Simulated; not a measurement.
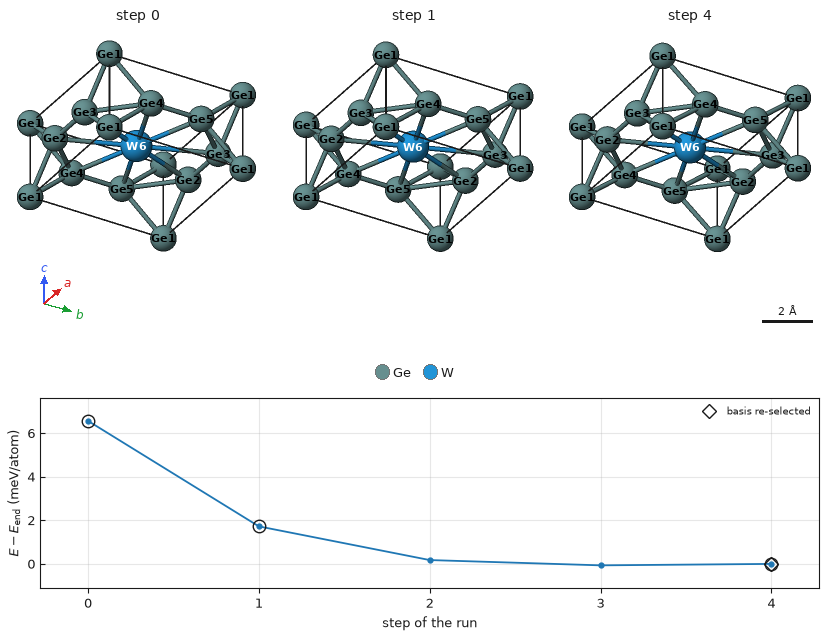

Frames of a relaxation of a crystal of Ge$_{5}$W (a generated structure, set up in P4/mmm) (coarse preliminary run), marked on the history of the run. The picture is a ball-and-stick view of the cell of the calculation, seen from a free direction.

These are results of an electronic-structure code, DFT PBE, scalar-relativistic, plane waves, PAW, not measurements.

Input file:
```yaml
crystal:
  lattice:
    - [6.2073492978, 0.0, 0.0]
    - [0.0, 6.2073492978, 0.0]
    - [0.0, 0.0, 3.4522153141]
  atoms:
    - { symbol: Ge, position: [0.0, 0.0, 0.0] }
    - { symbol: Ge, position: [0.3117873954, 0.0, 0.5] }
    - { symbol: Ge, position: [0.6882126046, 0.0, 0.5] }
    - { symbol: Ge, position: [0.0, 0.3117873954, 0.5] }
    - { symbol: Ge, position: [0.0, 0.6882126046, 0.5] }
    - { symbol: W, position: [0.5, 0.5, 0.5] }
basis:
  ecutwfc: 420
kpoints:
  mp_grid: { grid: [4, 4, 6] }
hamiltonian:
  xc: pbe
scf:
  occupations: { method: gaussian, width: 0.1 }
  lower_state_search: "off"
output:
  forces: true
  stress: true
  eigenvalues: true
relax:
  adjacent_minimum: "off"
  f_tol: 0.04
  max_steps: 70
  cell: { stress_tol: 0.4 }
```

Launched with:
```bash
dft run input.yaml --threads 1 --pin off --max-ram 2560MiB --backend cpu --events-out ev --progress --plain --runs-dir out
```

Q: What happens along the run?

A: Over 3 accepted moves (4 points after the start) the energy falls by 6.6 meV per atom. Largest force component: 0.28 eV/Å at the start, 0.038 eV/Å at the end. Pressure: −0.15 GPa at the start and 0.08 GPa at the end. The SCF was repeated once at an unchanged geometry on a basis and grid sized afresh for the cell, which shifted the energy by 0.1 meV per atom at most. The largest moves relative to the cell, 0.019 Å, are those of Ge2, Ge3, Ge4 and Ge5. Ge2 goes along +a. W stays in place. Cell: a = b 6.207 → 6.298 Å (+1.5 %), c 3.452 → 3.296 Å (−4.5 %). Volume −1.7 %. Some distances before and after: W6–W6 3.452 → 3.296 Å, Ge2–Ge4 2.737 → 2.804 Å, Ge2–W6 3.316 → 3.358 Å, Ge1–Ge2 2.593 → 2.578 Å. The space group stays P4/mmm (No. 123). The run took 51 s on 1 thread of Intel(R) Xeon(R) Processor @ 2.70GHz, with other jobs on the host, peak memory 0.49 GiB. Energy changes below include the shifts from bases selected anew. From step 0 to 1: Ge atoms move most (0.02 Å), volume −0.8 %, energy −4.8 meV per atom. From step 1 to 4: volume −0.9 %, energy −1.7 meV per atom.
